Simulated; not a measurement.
# Phonons of VCuPd in the AlB2 type

The plan: relax VCuPd in the AlB2 type, check its phonons, and, if the lattice is stable, compute its Eliashberg function and ρ(T).

Program: an electronic-structure code. Level of theory: DFT PBE, scalar-relativistic, plane waves, PAW; PAW set soft_1. Results are calculated unless marked as measured.

The structure was built from a prototype and need not be the compound's stable phase.

## Step 1: The structure

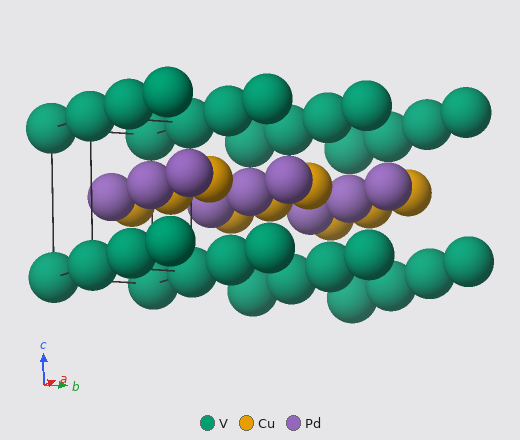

The cell as given, slightly off an axis (vanadium teal, copper orange, palladium purple). 3×3×1 cells are drawn. Some periodic images of atoms are drawn too.

## Step 2: Rough relaxation

The start is far from rest, so a relaxation with loose thresholds does the first part.

Contents of input.yaml:

```yaml
crystal:
  lattice:
    - [3.53736, 0.0, 0.0]
    - [-1.76868, 3.06344, 0.0]
    - [0.0, 0.0, 3.71423]
  atoms:
    - { symbol: V, position: [0.0, 0.0, 0.0] }
    - { symbol: Cu, position: [0.33333333, 0.66666667, 0.5] }
    - { symbol: Pd, position: [0.66666667, 0.33333333, 0.5] }
kpoints:
  mp_grid: { grid: [6, 6, 6] }
hamiltonian:
  xc: pbe
  pseudopotentials: { kind: paw, paw: { folder: soft_1 } }
scf:
  occupations: { method: gaussian, width: 0.1 }
output:
  forces: true
  stress: true
  eigenvalues: true
relax:
  adjacent_minimum: "off"
  f_tol: 0.05
  max_steps: 80
  cell: { stress_tol: 0.5 }
```

Launch:

```sh
dft run input.yaml --threads 4 --pin off --max-ram 12288MiB --backend cpu --events-out ev --progress --plain --runs-dir out
```

Numbers of over 12 decimals in the logs are rounded to 6 here.

The program printed:

```text
The last accepted step is kept in <dir> (removed where the run ends without a failure and the disk answers)
Engine: dft, aarch64-unknown-linux-gnu
Pseudopotentials: kind: paw
Pseudopotential: V, paw, valence charge 13, recommended cutoff 420 eV (normal), soft_1/V.paw
Pseudopotential: Cu, paw, valence charge 19, recommended cutoff 420 eV (normal), soft_1/Cu.paw
Pseudopotential: Pd, paw, valence charge 18, recommended cutoff 420 eV (normal), soft_1/Pd.paw
Functional definition: PBE
  parameter kappa = 0.804
  parameter beta = 0.066725
  exchange = pbe_x(kappa = kappa, mu = beta*pi^2/3)
  correlation = pbe_c(beta = beta)
Crystal: 3 atoms, lattice volume = 40.249 Å³
Basis set: ecut = 420 eV, 787 PW (Γ), exchange–correlation on 48×48×50 points (8 copies of the dense FFT grid, shifted against one another)
Bands: 30, of which v1, the nominal top of the filled ones, is band 25 counted from 1 (24 counted from 0)
Symmetry: 12 space group operations
Space group: P-6m2 (ITA 187), of the structure as read, at distance tolerance 3.4e-5 Å
k-points: 28 of 216 (time reversal used)
Non-local potential: V, projectors of the file, l = 0: 3, l = 1: 2, l = 2: 3, l = 3: 1
Non-local potential: Cu, projectors of the file, l = 0: 3, l = 1: 2, l = 2: 3, l = 3: 1
Non-local potential: Pd, projectors of the file, l = 0: 2, l = 1: 2, l = 2: 2, l = 3: 1
PAW form: soft (Blöchl's): semilocal exchange-correlation on the pseudo side does not see the compensation charge
PAW one-centre angular grid: V, 590 points (default); XC on 64 Gauss nodes
PAW one-centre angular grid: Cu, 590 points (default); XC on 64 Gauss nodes
PAW one-centre angular grid: Pd, 590 points (default); XC on 64 Gauss nodes
Initial density: superposition of atomic densities (chi_scale 0.1, normalization cell, long waves kept (reshape's long-wave potential 0.00 eV rms))
Initial wavefunctions: pseudopotential atomic-orbital guess
Functional: x = pbe(κ = 0.804, μ = 0.219515), c = pbe(β = 0.066725)
SCF iter   1: F=—  HF=-16524.399186 eV  |F-HF|=—  |Δ(HF+E_count)|=         —  Δρ=7.32e-1  dr2=3.23e2  ethr=3.10e-3  ⟨swp⟩=3.4  Hψ=2704  notcnv=0
preconditioner: auto → Kerker (q_TF=auto, 2.829 Å⁻¹)  [metal: Δε(μ)=0.057 eV  Ē_g=5.119 eV  σ=0.100 eV  W_gap=0.30  n_scr=20 (ndim 8)  ℏωp=29.8 eV  f_vac=0.000  D(μ)=2.04/eV (n_scr^D=20)]
SCF iter   2: F=—  HF=-16507.123007 eV  |F-HF|=—  |Δ(HF+E_count)|=    1.73e1  Δρ=1.08e-1  dr2=4.27e0  ethr=3.10e-3  ⟨swp⟩=3.5  Hψ=2078  notcnv=0  defer=6
SCF iter   3: F=—  HF=-16505.999104 eV  |F-HF|=—  |Δ(HF+E_count)|=    1.12e0  Δρ=6.64e-2  dr2=2.43e0  ethr=3.10e-3  ⟨swp⟩=2.2  Hψ=1907  notcnv=0  defer=3
SCF iter   4: F=—  HF=-16505.767590 eV  |F-HF|=—  |Δ(HF+E_count)|=   2.32e-1  Δρ=2.44e-2  dr2=1.41e-1  ethr=3.10e-3  ⟨swp⟩=2.6  Hψ=1321  notcnv=0  defer=3
SCF iter   5: F=—  HF=-16505.761704 eV  |F-HF|=—  |Δ(HF+E_count)|=   5.89e-3  Δρ=7.84e-3  dr2=4.16e-2  ethr=2.82e-4  ⟨swp⟩=2.0  Hψ=1526  notcnv=0  defer=2
SCF iter   6: F=—  HF=-16505.754392 eV  |F-HF|=—  |Δ(HF+E_count)|=   7.31e-3  Δρ=1.94e-3  dr2=9.88e-4  ethr=8.32e-5  ⟨swp⟩=2.1  Hψ=1095  notcnv=0  defer=2
SCF iter   7: F=—  HF=-16505.754847 eV  |F-HF|=—  |Δ(HF+E_count)|=   4.55e-4  Δρ=9.45e-4  dr2=4.68e-4  ethr=1.98e-6  ⟨swp⟩=2.0  Hψ=1232  notcnv=0  defer=2
SCF iter   8: F=—  HF=-16505.754968 eV  |F-HF|=—  |Δ(HF+E_count)|=   1.21e-4  Δρ=8.23e-4  dr2=2.46e-4  ethr=9.36e-7  ⟨swp⟩=2.0  Hψ=1163  notcnv=0  defer=2
SCF iter   9: F=—  HF=-16505.754928 eV  |F-HF|=—  |Δ(HF+E_count)|=   4.03e-5  Δρ=2.89e-4  dr2=4.91e-5  ethr=4.93e-7  ⟨swp⟩=2.2  Hψ=1194  notcnv=0  defer=2
SCF iter  10: F=—  HF=-16505.754996 eV  |F-HF|=—  |Δ(HF+E_count)|=   6.80e-5  Δρ=1.45e-4  dr2=1.01e-5  ethr=9.82e-8  ⟨swp⟩=1.0  Hψ=838  notcnv=0  defer=2
SCF iter  11: F=—  HF=-16505.754995 eV  |F-HF|=—  |Δ(HF+E_count)|=   1.10e-6  Δρ=2.62e-5  dr2=2.99e-7  ethr=2.01e-8  ⟨swp⟩=2.4  Hψ=1196  notcnv=0  defer=2
SCF iter  12: F=-16505.754994 eV  HF=-16505.754995 eV  |F-HF|=6.17e-8  |Δ(HF+E_count)|=   7.27e-9  Δρ=1.31e-5  dr2=8.83e-8  ethr=2.00e-10  ⟨swp⟩=4.6  Hψ=2908  notcnv=0
the search or the solves at the SCF's close seem to have found levels that the self-consistency loop had missed (the run counts 1). By its estimate they hold under 1e-12 electrons; where the run keeps them, the occupations were computed again with them
SCF 1 converged in 12 iterations: F = -16505.754994 eV  dr2 = 8.83e-8
  greatest PAW one-centre occupation: 1.000 electrons in one spin orbital (limit 2), on the Pd atom at site 2 (counted from 0), in its partial waves of l = 0
relax step   1: F+E_penalty+E_count = -16505.75499447 eV  Δ(F+E_penalty+E_count) = +0.000e0 eV  max|allowed force component| = 1.927e-16 eV/Å  Δτ_max = 0.0000 Å  P = +54.468 GPa  Ω = 40.249 Å³  (12 SCF iters, dr2 threshold 1.00e-7 eV, accepted)
Crystal: 3 atoms, lattice volume = 43.939 Å³
Basis set: ecut = 420 eV, 889 PW (Γ), exchange–correlation on 48×48×50 points (8 copies of the dense FFT grid, shifted against one another)
Initial density: handed on by an earlier stage of this run
Initial wavefunctions: those handed on with the density
iter 1 solved again at ethr=2.64e-3 eV; its pass at ethr=3.10e-3 eV (dr2=1.32e0 eV) is discarded
SCF iter   1: F=—  HF=-16507.433620 eV  |F-HF|=—  |Δ(HF+E_count)|=         —  Δρ=4.27e-2  dr2=1.32e0  ethr=2.64e-3  ⟨swp⟩=1.0  Hψ=3952  notcnv=0
preconditioner: auto → Kerker (q_TF=auto, 2.788 Å⁻¹)  [metal: Δε(μ)=0.033 eV  Ē_g=5.254 eV  σ=0.100 eV  W_gap=0.18  n_scr=20 (ndim 8)  ℏωp=28.6 eV  f_vac=0.000  D(μ)=7.97/eV (n_scr^D=144)]
SCF iter   2: F=—  HF=-16507.340342 eV  |F-HF|=—  |Δ(HF+E_count)|=   9.33e-2  Δρ=1.66e-2  dr2=2.54e-1  ethr=2.64e-3  ⟨swp⟩=2.0  Hψ=939  notcnv=0
SCF iter   3: F=—  HF=-16507.314963 eV  |F-HF|=—  |Δ(HF+E_count)|=   2.54e-2  Δρ=6.05e-3  dr2=2.46e-2  ethr=5.08e-4  ⟨swp⟩=1.5  Hψ=1029  notcnv=0  defer=1
SCF iter   4: F=—  HF=-16507.312368 eV  |F-HF|=—  |Δ(HF+E_count)|=   2.60e-3  Δρ=3.42e-3  dr2=2.77e-3  ethr=4.92e-5  ⟨swp⟩=2.2  Hψ=1099  notcnv=0  defer=1
SCF iter   5: F=—  HF=-16507.312186 eV  |F-HF|=—  |Δ(HF+E_count)|=   1.81e-4  Δρ=1.22e-3  dr2=4.33e-4  ethr=5.55e-6  ⟨swp⟩=2.0  Hψ=1192  notcnv=0  defer=1
SCF iter   6: F=—  HF=-16507.312049 eV  |F-HF|=—  |Δ(HF+E_count)|=   1.38e-4  Δρ=4.22e-4  dr2=6.22e-5  ethr=8.65e-7  ⟨swp⟩=2.1  Hψ=1276  notcnv=0  defer=1
SCF iter   7: F=—  HF=-16507.312118 eV  |F-HF|=—  |Δ(HF+E_count)|=   6.97e-5  Δρ=1.73e-4  dr2=1.64e-5  ethr=1.24e-7  ⟨swp⟩=2.1  Hψ=1279  notcnv=0  defer=1
SCF iter   8: F=—  HF=-16507.312118 eV  |F-HF|=—  |Δ(HF+E_count)|=   4.88e-8  Δρ=4.94e-5  dr2=1.55e-6  ethr=3.29e-8  ⟨swp⟩=2.0  Hψ=1199  notcnv=0  defer=1
[...]
relax step   3: F+E_penalty+E_count = -16508.30539257 eV  Δ(F+E_penalty+E_count) = -9.933e-1 eV  max|allowed force component| = 1.542e-17 eV/Å  Δτ_max = 0.0000 Å  P = +8.611 GPa  Ω = 45.284 Å³  energy of the carried Pulay correction = -4.747e-3 eV  (8 SCF iters, dr2 threshold 3.00e-7 eV, accepted)
[... from here on, the SCF cycles and remarks between the steps are left out ...]
relax step   4: F+E_penalty+E_count = -16508.90674609 eV  Δ(F+E_penalty+E_count) = -6.014e-1 eV  max|allowed force component| = 2.159e-17 eV/Å  Δτ_max = 0.0000 Å  P = +2.332 GPa  Ω = 45.103 Å³  energy of the carried Pulay correction = -4.894e-3 eV  (7 SCF iters, dr2 threshold 3.00e-7 eV, accepted)
relax step   5: F+E_penalty+E_count = -16509.38180164 eV  Δ(F+E_penalty+E_count) = -4.751e-1 eV  max|allowed force component| = 2.159e-17 eV/Å  Δτ_max = 0.0000 Å  P = -0.300 GPa  Ω = 44.120 Å³  energy of the carried Pulay correction = -4.362e-3 eV  (8 SCF iters, dr2 threshold 3.00e-7 eV, accepted)
relax step   6: F+E_penalty+E_count = -16509.80934660 eV  Δ(F+E_penalty+E_count) = -4.275e-1 eV  max|allowed force component| = 2.776e-17 eV/Å  Δτ_max = 0.0000 Å  P = -0.913 GPa  Ω = 42.726 Å³  energy of the carried Pulay correction = -3.442e-3 eV  (8 SCF iters, dr2 threshold 3.00e-7 eV, accepted)
relax step   7: F+E_penalty+E_count = -16510.19766406 eV  Δ(F+E_penalty+E_count) = -3.883e-1 eV  max|allowed force component| = 1.503e-16 eV/Å  Δτ_max = 0.0000 Å  P = +0.197 GPa  Ω = 41.092 Å³  energy of the carried Pulay correction = -2.267e-3 eV  (7 SCF iters, dr2 threshold 3.00e-7 eV, accepted)
relax step   8: F+E_penalty+E_count = -16510.41570404 eV  Δ(F+E_penalty+E_count) = -2.180e-1 eV  max|allowed force component| = 5.166e-17 eV/Å  Δτ_max = 0.0000 Å  P = +1.039 GPa  Ω = 39.830 Å³  energy of the carried Pulay correction = -1.402e-3 eV  (7 SCF iters, dr2 threshold 3.00e-7 eV, accepted)
relax step   9: F+E_penalty+E_count = -16510.41676599 eV  Δ(F+E_penalty+E_count) = -1.062e-3 eV  max|allowed force component| = 3.354e-17 eV/Å  Δτ_max = 0.0000 Å  P = -0.385 GPa  Ω = 40.025 Å³  energy of the carried Pulay correction = -1.596e-3 eV  (6 SCF iters, dr2 threshold 3.00e-7 eV, accepted)
relax step  10: F+E_penalty+E_count = -16510.55110970 eV  Δ(F+E_penalty+E_count) = -1.343e-1 eV  max|allowed force component| = 3.045e-17 eV/Å  Δτ_max = 0.0000 Å  P = +4.706 GPa  Ω = 40.025 Å³  stress off target by 7.07e0 GPa  SCF on the basis re-selected at this cell (its energy is not comparable with the rows above)  (7 SCF iters)
relax step  11: F+E_penalty+E_count = -16510.57469816 eV  Δ(F+E_penalty+E_count) = -2.359e-2 eV  max|allowed force component| = 1.349e-16 eV/Å  Δτ_max = 0.0000 Å  P = +1.224 GPa  Ω = 40.746 Å³  energy of the carried Pulay correction = -5.149e-4 eV  (6 SCF iters, dr2 threshold 3.00e-7 eV, accepted)
relax step  12: F+E_penalty+E_count = -16510.57650517 eV  Δ(F+E_penalty+E_count) = -1.807e-3 eV  max|allowed force component| = 1.195e-17 eV/Å  Δτ_max = 0.0000 Å  P = -0.003 GPa  Ω = 41.027 Å³  energy of the carried Pulay correction = -7.123e-4 eV  (6 SCF iters, dr2 threshold 3.00e-7 eV, accepted)
iter 1 solved again at ethr=5.01e-8 eV; its pass at ethr=3.10e-3 eV (dr2=2.51e-5 eV) is discarded
SCF iter   1: F=—  HF=-16510.575741 eV  |F-HF|=—  |Δ(HF+E_count)|=         —  Δρ=1.15e-3  dr2=1.14e-5  ethr=5.01e-8  ⟨swp⟩=3.0  Hψ=5021  notcnv=0
preconditioner: auto → none  [insulator: Δε(μ)=0.129 eV  Ē_g=5.055 eV  σ=0.100 eV  W_gap=0.55  n_scr=8 (ndim 8)  ℏωp=29.6 eV  f_vac=0.000  D(μ)=2.84/eV (n_scr^D=32)  ε∞_Penn≈35.2]
SCF iter   2: F=—  HF=-16510.576841 eV  |F-HF|=—  |Δ(HF+E_count)|=   1.10e-3  Δρ=5.75e-4  dr2=2.91e-6  ethr=2.29e-8  ⟨swp⟩=1.0  Hψ=840  notcnv=0
SCF iter   3: F=—  HF=-16510.577194 eV  |F-HF|=—  |Δ(HF+E_count)|=   3.54e-4  Δρ=1.43e-5  dr2=3.06e-8  ethr=5.83e-9  ⟨swp⟩=1.0  Hψ=841  notcnv=0
iter 4 did not close the SCF: its close was put off for the readings that it lacked (scf_convergence_deferred on its scf_iter line)
SCF iter   4: F=-16510.577194 eV  HF=-16510.577194 eV  |F-HF|=1.72e-9  |Δ(HF+E_count)|=   7.15e-8  Δρ=3.28e-6  dr2=2.68e-9  ethr=6.13e-11  ⟨swp⟩=2.1  Hψ=1462  notcnv=0
iter 5 did not close the SCF: its close was put off for the readings that it lacked (scf_convergence_deferred on its scf_iter line)
SCF iter   5: F=-16510.577194 eV  HF=-16510.577194 eV  |F-HF|=1.82e-11  |Δ(HF+E_count)|=  2.44e-10  Δρ=6.11e-7  dr2=5.53e-11  ethr=5.35e-12  ⟨swp⟩=2.0  Hψ=1170  notcnv=0
SCF iter   6: F=-16510.577194 eV  HF=-16510.577194 eV  |F-HF|=3.64e-12  |Δ(HF+E_count)|=  2.91e-11  Δρ=2.61e-7  dr2=1.82e-11  ethr=1.00e-12  ⟨swp⟩=2.0  Hψ=2415  notcnv=0
SCF 13 converged in 6 iterations: F = -16510.577194 eV  dr2 = 1.82e-11
relax step  13: F+E_penalty+E_count = -16510.57719434 eV  Δ(F+E_penalty+E_count) = -6.892e-4 eV  max|allowed force component| = 1.407e-17 eV/Å  Δτ_max = 0.0000 Å  P = -0.010 GPa  Ω = 41.027 Å³  stress off target by 1.29e-1 GPa  SCF on the basis re-selected at this cell (its energy is not comparable with the rows above)  (6 SCF iters)
basis re-selected at this cell: Δ(F+E_penalty+E_count) = -6.892e-4 eV, ΔP = -0.007 GPa vs the last step (what re-selecting the basis moved, of the pressure what is left beyond the Pulay correction that the steps carried, after the strain that the cell walked since its last selection, with what the two solves' SCF thresholds leave and, on support functions, any second-order correction that the steps lacked; it is no m [...]
SCF converged after 6 iterations
Free energy (F): -16510.577194 eV
Harris-Foulkes:  -16510.577194 eV  (|F-HF|=3.64e-12)
Internal energy: -16510.562999 eV  (E = F + TS)
E sigma→0 (E₀):  -16510.570096 eV
Entropy (-TS):   -0.014196 eV (-4.732 meV/atom)
Fermi energy:    17.423745 eV
--- Per-component energies (eV) ---
  E_band       = -677.970067
  E_kinetic    = 1004.988776
  E_local      = -7712.083559  (includes V_loc(G=0)·N_el)
  E_nonlocal   = 1336.405709
  E_hartree    = 3238.915451
  E_xc         = -323.255598
  E_vxc        = -410.737415  (∫ρ·V_xc dr)
  E_paw        = -6747.733936  (= ΣΔE_a)
  E_vpaw       = -1374.376342  (= ΣTr[D̂ρ^β])
  E_aug_tail   = 0.002195  (compensation charges beyond the density's cutoff)
  E_ewald      = -7307.802038
  E_smearing   = -0.014196  (= −TS)
  E_closure    = -0.000000  (closes the sum)
  Σ components = -16510.577194   (vs F -16510.577194, Δ=0.00e0)
--- Forces (eV/Å), atoms counted from 1 ---
  atom   1  V      0.00000000     0.00000000    -0.00000000
  atom   2  Cu    -0.00000000    -0.00000000     0.00000000
  atom   3  Pd    -0.00000000    -0.00000000    -0.00000000
  max |Σ_I F_I| component: 6.94e-18 eV/Å
--- Stress (GPa, compression-positive) ---
        0.049193      -0.000000       0.000000
       -0.000000       0.049193       0.000000
        0.000000       0.000000      -0.128951
  P = ⅓ Tr σ = -0.0102 GPa (-0.102 kbar)
--- Band table (eV; the first three rows and the last of 28) ---
  k-point 0: bands = [... 21 lower, 15.9504, 15.9504, 16.2432, 16.5168, 16.5168, 19.3926, 19.3926, 23.7626, ... 1 higher]
  k-point 1: bands = [... 21 lower, 15.4666, 15.4666, 16.9581, 17.4050, 17.4050, 18.9241, 18.9241, 24.0867, ... 1 higher]
  k-point 2: bands = [... 21 lower, 14.9413, 15.8587, 18.2285, 18.2285, 18.4845, 18.4845, 18.6035, 23.3239, ... 1 higher]
  k-point 27: bands = [... 21 lower, 16.2329, 16.7197, 17.2187, 17.5507, 18.0311, 19.4913, 19.7532, 21.4717, ... 1 higher]
--- Relaxed structure (11 steps of the walk, 11 accepted, 2 SCFs on fresh bases) ---
  F+E_penalty+E_count = -16510.57719434 eV   max|allowed force component| = 1.407e-17 eV/Å   (the final SCF, on the basis selected at the relaxed cell)
  cell:  # Å, volume = 41.0266 Å³
    - [4.284153, 4.1455471950507653e-17, 6.1501161767000095e-18]
    - [-2.142077, 3.710186, -3.0750580883500013e-18]
    - [6.457629280640813e-18, 0, 2.581103]
  atoms:
    - { symbol: V, position: [0, 0, 0] }
    - { symbol: Cu, position: [0.333333, 0.666667, 0.5] }
    - { symbol: Pd, position: [0.666667, 0.333333, 0.5] }
```

It took 13 s on 4 threads of Arm Neoverse V2, shared host; peak memory 0.41 GiB.

This run has no spin polarisation, although V can carry a moment.

Relaxation path:

| step | energy less that of the first step (eV) | largest force component (eV/Å) | pressure (GPa) | volume (Å³) |
| --- | --- | --- | --- | --- |
| 1 | 0.0000 | 0.0000 | 54.47 | 40.25 |
| 2 | -1.5571 | 0.0000 | 23.45 | 43.94 |
| 3 | -2.5504 | 0.0000 | 8.61 | 45.28 |
| 4 | -3.1518 | 0.0000 | 2.33 | 45.10 |
| 5 | -3.6268 | 0.0000 | -0.30 | 44.12 |
| 6 | -4.0544 | 0.0000 | -0.91 | 42.73 |
| 7 | -4.4427 | 0.0000 | 0.20 | 41.09 |
| 8 | -4.6607 | 0.0000 | 1.04 | 39.83 |
| 9 | -4.6618 | 0.0000 | -0.39 | 40.03 |
| 10* | -4.7961 | 0.0000 | 4.71 | 40.03 |
| 11 | -4.8197 | 0.0000 | 1.22 | 40.75 |
| 12 | -4.8215 | 0.0000 | 0.00 | 41.03 |
| 13* | -4.8222 | 0.0000 | -0.01 | 41.03 |

Relaxation steps marked * repeat the geometry before them on a plane-wave basis chosen anew for their cell, so energy and pressure can jump there.

The run keeps the 12 symmetry operations that it works with, so distortions that break them were not tested.

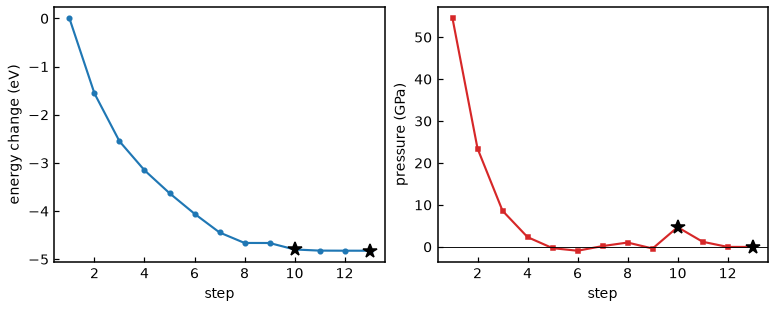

Energy and pressure along the relaxation. Stars mark steps on a basis chosen anew.

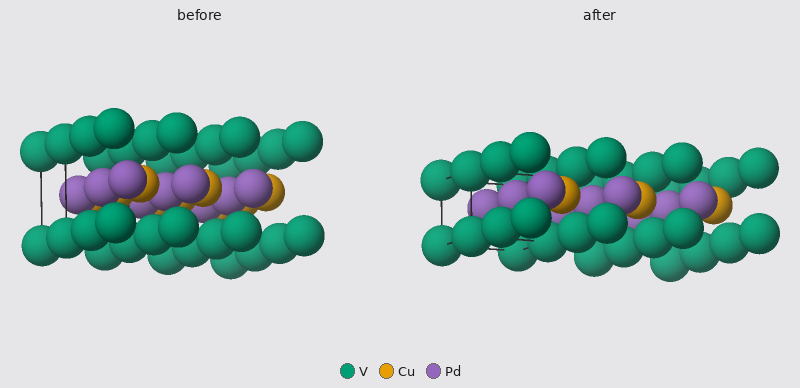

Before and after, at one scale.

| cell as run | before | after | change |
| --- | --- | --- | --- |
| a (Å) | 3.537 | 4.284 | +21.1 % |
| b (Å) | 3.537 | 4.284 | +21.1 % |
| c (Å) | 3.714 | 2.581 | -30.5 % |
| volume (Å³/atom) | 13.42 | 13.68 | +1.9 % |

Final coordinates:

```xyz
3
Lattice="4.2842 0.0000 0.0000 -2.1421 3.7102 0.0000 0.0000 0.0000 2.5811" Properties=species:S:1:pos:R:3 pbc="T T T"
V     0.0000    0.0000    0.0000
Cu    0.0000    2.4735    1.2906
Pd    2.1421    1.2367    1.2906
```

Numbers from this step:

- pressure: -0.01019 GPa
- volume per atom: 13.68 Å³/atom
- metallic on mesh: yes
- gap on the k-mesh: 0 eV

The largest force is now zero by symmetry and the largest stress component 0.13 GPa.

## Step 3: Relaxing cell and atoms

The structure is brought to rest under this functional.

input.yaml, the sections that differ from step 2:

```yaml
crystal:
  lattice:
    - [4.2841533008, 0.0, 0.0]
    - [-2.1420766504, 3.7101855922, 0.0]
    - [0.0, 0.0, 2.5811030306]
  atoms:
    - { symbol: V, position: [0.0, 0.0, 0.0] }
    - { symbol: Cu, position: [0.3333333333, 0.6666666667, 0.5] }
    - { symbol: Pd, position: [0.6666666667, 0.3333333333, 0.5] }
kpoints:
  mp_grid: { grid: [9, 9, 12] }
relax:
  adjacent_minimum: "off"
  f_tol: 0.005
  max_steps: 80
  cell: { stress_tol: 0.05 }
# hamiltonian, scf, output: as in step 2
```

The program printed:

```text
[the first part of the log is left out]
  E_vxc        = -410.722513  (∫ρ·V_xc dr)
  E_paw        = -6747.550271  (= ΣΔE_a)
  E_vpaw       = -1374.044975  (= ΣTr[D̂ρ^β])
  E_aug_tail   = 0.002184  (compensation charges beyond the density's cutoff)
  E_ewald      = -7306.706291
  E_smearing   = -0.013554  (= −TS)
  E_closure    = 0.000000  (closes the sum)
  Σ components = -16510.568197   (vs F -16510.568197, Δ=0.00e0)
[...]
--- Stress (GPa, compression-positive) ---
        0.001657      -0.000000      -0.000000
        0.000000       0.001657       0.000000
       -0.000000       0.000000       0.003592
  P = ⅓ Tr σ = 0.0023 GPa (0.023 kbar)
--- Band table (eV; the first three rows and the last of 84) ---
[...]
--- Relaxed structure (3 steps of the walk, 3 accepted, 1 SCFs on fresh bases) ---
[...]
cell:  # Å, volume = 41.0394 Å³
    - [4.275254, 0, 0.0]
    - [-2.137627, 3.702478, 0.0]
    - [0.0, 0.0, 2.592667]
  atoms:
    - { symbol: V, position: [0, 0, 0.0] }
    - { symbol: Cu, position: [0.333333, 0.666667, 0.5] }
    - { symbol: Pd, position: [0.666667, 0.333333, 0.5] }
```

Wall time 11 s (4 threads); peak memory 0.49 GiB.

Relaxation path:

| step | energy less that of the first step (eV) | largest force component (eV/Å) | pressure (GPa) | volume (Å³) |
| --- | --- | --- | --- | --- |
| 1 | 0.0000 | 0.0000 | 0.03 | 41.03 |
| 2 | -0.0011 | 0.0000 | 0.00 | 41.04 |
| 3 | -0.0011 | 0.0000 | 0.00 | 41.04 |
| 4 | -0.0011 | 0.0000 | 0.00 | 41.04 |

The log counts 1 steps on a newly chosen plane-wave basis, not all of them marked here; energy and pressure can jump at such steps.

| conventional cell, symmetrised | before | after | change |
| --- | --- | --- | --- |
| a (Å) | 4.284 | 4.275 | -0.2 % |
| b (Å) | 4.284 | 4.275 | -0.2 % |
| c (Å) | 2.581 | 2.593 | +0.4 % |
| volume (Å³/atom) | 13.68 | 13.68 | +0.0 % |

The relaxed structure:

```cif
data_structure
_symmetry_space_group_name_H-M 'P 1'
_symmetry_Int_Tables_number 1
_cell_length_a 4.2753
_cell_length_b 4.2753
_cell_length_c 2.5927
_cell_angle_alpha 90.000
_cell_angle_beta 90.000
_cell_angle_gamma 120.000
_cell_volume 41.04
loop_
_atom_site_label
_atom_site_type_symbol
_atom_site_fract_x
_atom_site_fract_y
_atom_site_fract_z
_atom_site_occupancy
V1 V 0.00000 0.00000 0.00000 1
Cu2 Cu 0.33333 0.66667 0.50000 1
Pd3 Pd 0.66667 0.33333 0.50000 1
```

Numbers from this step:

| Property | Result |
| --- | --- |
| pressure | 0.002302 GPa |

The largest force is now zero by symmetry and the largest stress component 0.0036 GPa.

[end of part 1 of 2]

[Logs are printed without paths, hosts, clocks, repeated set-up lines and the standing remarks that a program may print on its own settings, such as how far it seeks lower states.]

[Hosts, paths, dates, database ids (printed as entryN), source tags and the programs' standing remarks are cut or masked in the printed files.]
